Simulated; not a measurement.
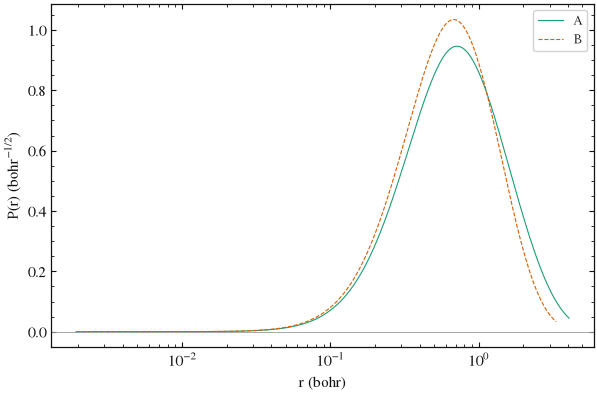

Two charge states of iron were computed: Fe²⁺ in [Ar] 3d6 (both spins equally filled); Fe⁴⁺ in [Ar] 3d4 (both spins equally filled). All numbers are computed, not measured: non-relativistic Kohn-Sham, r2SCAN, spin-polarised, spherical densities, point nucleus (the in-house radial solver).

The plot shows P(r) = r R(r) of the 3d down orbital in both runs.

**Which curve belongs to which run?**

A is Fe²⁺ in [Ar] 3d6 (both spins equally filled) (⟨r⟩ = 1.07 bohr, eigenvalue −25.8 eV); B is Fe⁴⁺ in [Ar] 3d4 (both spins equally filled) (⟨r⟩ = 0.916 bohr, eigenvalue −63.5 eV). Fewer electrons screen less, so the orbital shrinks.

Of two timed runs behind this, the shorter needed 0.15 s of wall time and the longer 0.18 s, on one thread (processor not recorded).
